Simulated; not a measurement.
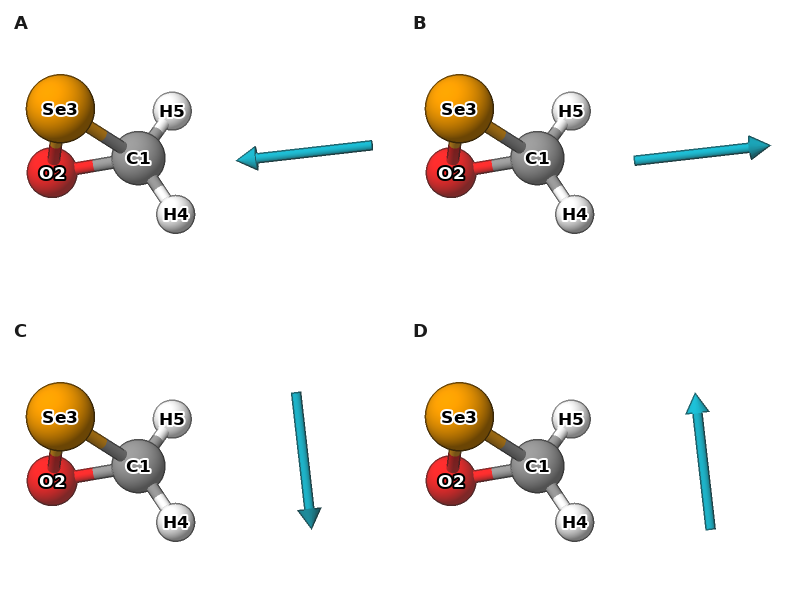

The same molecule four times, each with an arrow. Computed geometry: PBE0-D4/def2-TZVP optimisation. No frequency run is at hand to confirm it as a minimum. Method: RKS PBE0-D4/def2-TZVP.

> Which arrow points along the dipole moment, from the negative to the positive end?

B. The dipole moment is 1.85 D; it points from the side of O2 to the side of H4, H5 (the outermost atoms at the two ends).

Timing: the PBE0-D4/def2-TZVP relaxation behind this (5 atoms in its input) took 14 s of wall time on 2 threads of Arm Neoverse V1. The host was shared, so the time is rough. The program was a development build.
